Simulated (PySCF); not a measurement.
**C₅H₅N, SMILES `c1ccncc1`: what the electrons do**

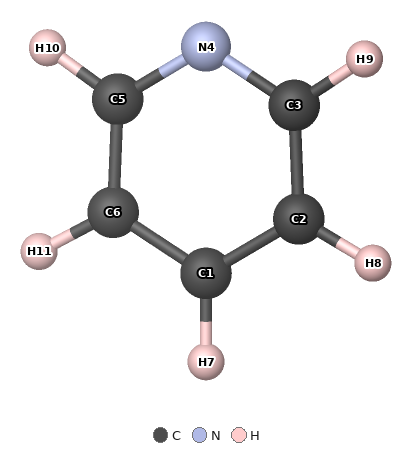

The molecule, with its atoms numbered as below. No frequency check shows the geometry to be a minimum.

Cartesian coordinates (Å):

```
C1      -0.0024    1.3736    0.0000
C2      -1.1932    0.6649    0.0000
C3      -1.1321   -0.7208    0.0000
N4       0.0025   -1.3989    0.0000
C5       1.1345   -0.7170    0.0000
C6       1.1909    0.6689    0.0000
H7      -0.0043    2.4544    0.0000
H8      -2.1449    1.1736    0.0000
H9      -2.0334   -1.3205    0.0000
H10      2.0379   -1.3136    0.0000
H11      2.1409    1.1809    0.0000
```

### 1. Bonding charge

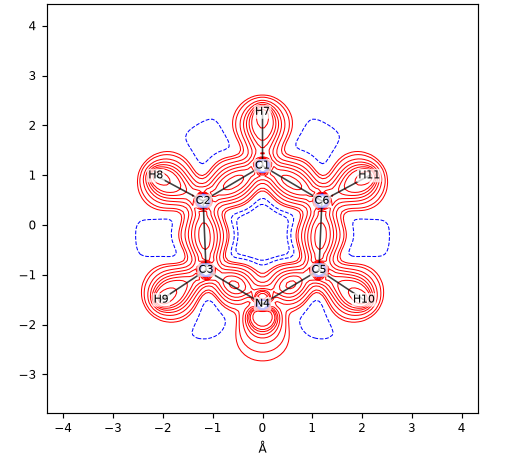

Deformation density (molecule less spherical, spin-averaged free atoms) in the molecular plane; contours at ±0.05 to ±0.8 e/Å³; solid red lines: gain, dashed blue lines: loss.

Method: CAM-B3LYP/def2-SVPD; geometry: GFN2-xTB; program: PySCF.

Question: Describe the bonding that the map shows.

Answer: C3–H9 and C5–H10: +0.78 e/Å³ at the bond critical point (bond length 1.08 Å). C1–H7: +0.75 e/Å³ at the bond critical point (bond length 1.08 Å). C2–H8 and C6–H11: +0.74 e/Å³ at the bond critical point (bond length 1.08 Å). C5–C6 and C2–C3: +0.66 e/Å³ at the bond critical point (bond length 1.39 Å). C1–C2 and C1–C6: +0.65 e/Å³ at the bond critical point (bond length 1.39 Å). N4–C5 and C3–N4: +0.56 e/Å³ at the bond critical point (bond length 1.32 Å). In all, 2.7 electrons gather in the regions of gain relative to the promolecule.

Question: Where do the Hirshfeld charges lie?

Answer: The highest Hirshfeld charge is on H7 (+0.05 e), the lowest on N4 (−0.16 e).

### 2. Bond critical points

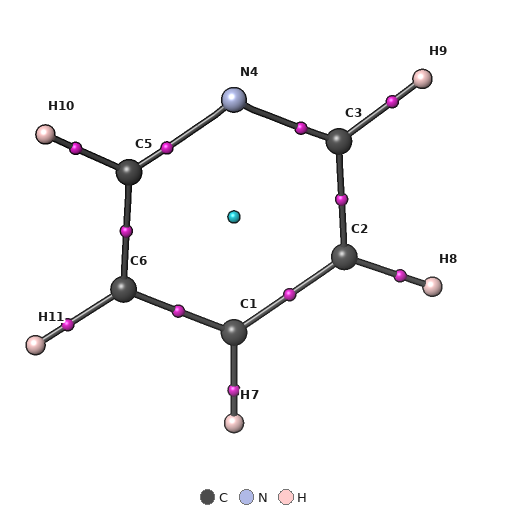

Molecular graph of the electron density (QTAIM): bond paths, bond critical points (magenta), ring points (cyan, if any); weak paths are dashed.

Question: How many critical points of each kind are there, and does the count close?

Answer: 11 nuclei, 11 bond, 1 ring and 0 cage critical points: 11 − 11 + 1 − 0 = 1, as the Poincaré–Hopf relation requires.

Question: Tabulate density, Laplacian, ellipticity and energy density at the bond critical points (atomic units).

Answer:
| bond | length (Å) | ρ (a.u.) | ∇²ρ (a.u.) | ε | H (a.u.) |
| --- | --- | --- | --- | --- | --- |
| N4–C5 (2 alike) | 1.322 | 0.355 | −1.08 | 0.10 | −0.606 |
| C5–C6 (2 alike) | 1.387 | 0.316 | −0.83 | 0.22 | −0.307 |
| C1–C2 (2 alike) | 1.386 | 0.315 | −0.82 | 0.20 | −0.305 |
| C3–H9 (2 alike) | 1.083 | 0.289 | −1.14 | 0.02 | −0.321 |
| C1–H7 | 1.081 | 0.285 | −1.11 | 0.00 | −0.314 |
| C2–H8 (2 alike) | 1.079 | 0.285 | −1.10 | 0.01 | −0.314 |

Question: What kind of interaction is C3–H9?

Answer: Shared-shell (covalent): ρ = 0.289, ∇²ρ = −1.14, H = −0.321 a.u.

### 3. Local ionisation energy

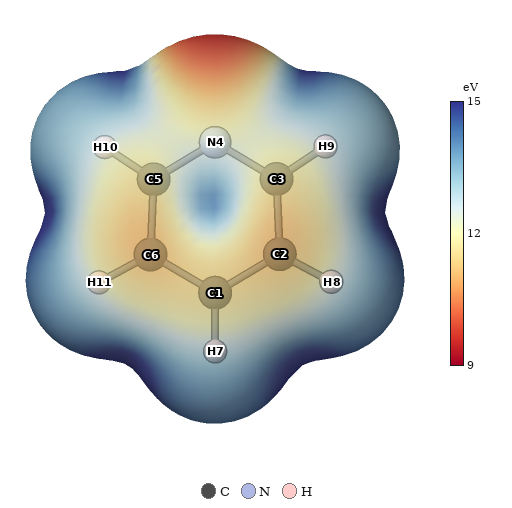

Average local ionisation energy on the surface of electron density 0.001 a.u.

Question: Where are the most loosely bound electrons on this surface?

Answer: The lowest value is 9.6 eV, 2.0 Å from N4. Further minima include 11.1 eV, off the molecular plane, over C2 (2.0 Å), and at like points elsewhere. For comparison, the highest occupied orbital lies at −8.8 eV.

### 4. Localised orbitals

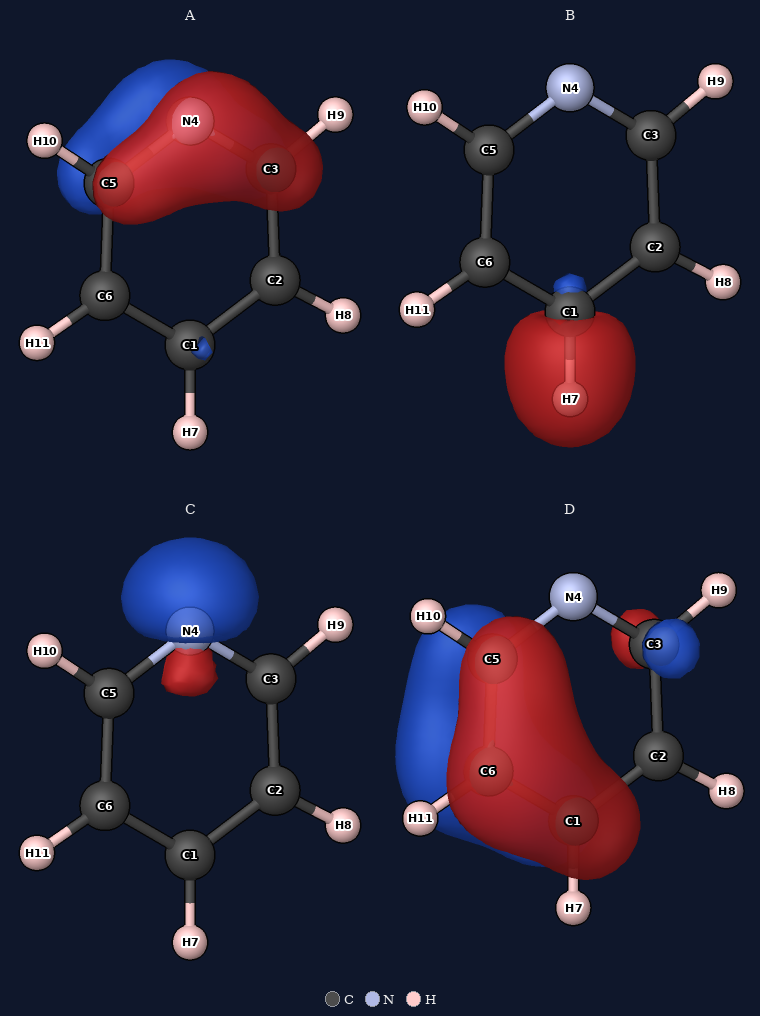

Pipek–Mezey orbitals, occupied; each surface holds about 70 % of the orbital's density. Energies are diagonal elements of the Fock matrix.

PySCF calculation, B3LYP/def2-TZVP, gas phase; geometry: GFN2-xTB.

Question: Name the orbitals, with their atomic make-up and energies.

Answer: By panel:
- A: delocalised π orbital mainly over N4, C5 and C3 (N4 56 %, C5 20 %, C3 20 %; −9.6 eV)
- B: σ bond C1–H7 (C1 56 %, H7 43 %; −14.1 eV)
- C: lone pair on N4 (sp2.1-type) (N4 96 %; −9.1 eV)
- D: delocalised π orbital mainly over C6, C5 and C1 (C6 50 %, C5 23 %, C1 22 %; −8.6 eV)

### 5. Stretching a bond

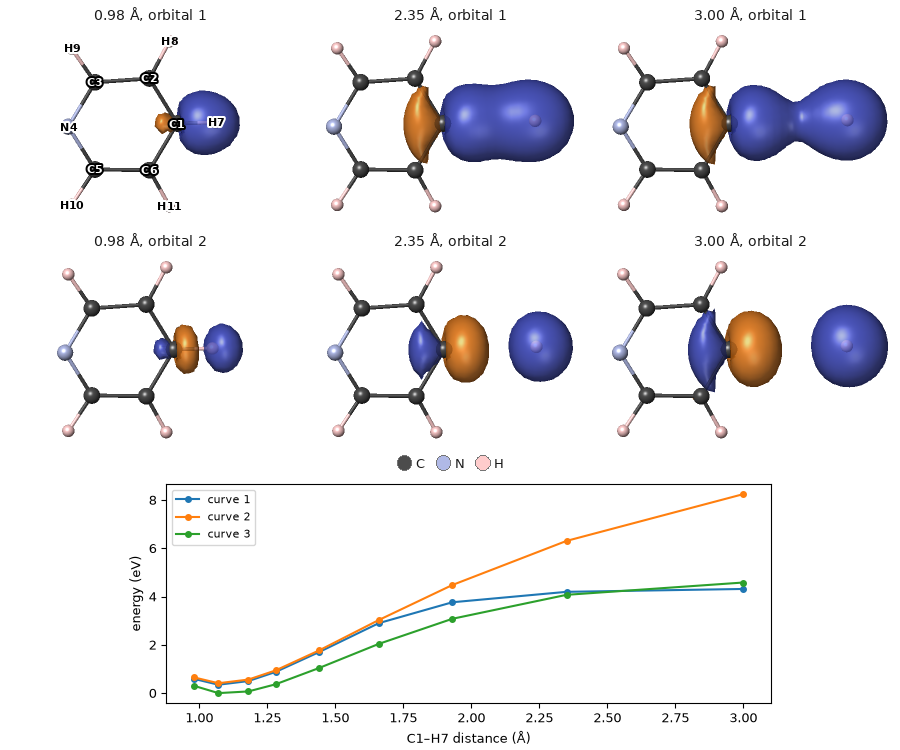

Rigid stretch of the C1–H7 bond. The two CASSCF(2,2) natural orbitals nearest half filling (orbital 1 the more occupied). Below: energies along the scan, from the lowest point of the three curves.

Method: def2-SVP basis; geometry: GFN2-xTB; program: PySCF.

Question: How do the occupations change along the stretch?

Answer: 0.98 Å: 1.99 and 0.01; 2.35 Å: 1.61 and 0.39; 3.00 Å: 1.28 and 0.72. At the longest distance computed (3.00 Å) they are 1.28 and 0.72, and the effective number of unpaired electrons is 1.7.

UHF's ⟨S²⟩ passes 1 along the scan (up to 1.58), so it also polarises electrons outside the stretched bond; its energy lowering isn't due to that bond alone.

Question: Which curve is which method?

Answer: Curve 1 is UHF. Curve 2 is RHF. Curve 3 is CASSCF(2,2). RHF rises too steeply because it keeps both electrons in one orbital and so mixes in ionic fragments.

UHF already breaks spin symmetry near equilibrium here (⟨S²⟩ = 0.39 at 1.07 Å), for reasons apart from this bond.

Question: How much energy does the stretch cost?

Answer: By CASSCF, 4.6 eV from the lowest point of the scan (1.07 Å) to 3.00 Å; RHF gives 7.8 eV from its own lowest point. The fragments aren't relaxed and dynamic correlation is missing, so this isn't a bond dissociation energy.

Run times: 3 timed runs behind this (inputs of 11 atoms) took 14 s to 4.1 min of wall time each, on one thread of AMD EPYC 7R43 (Zen 3). The hosts were shared, so the times are rough.
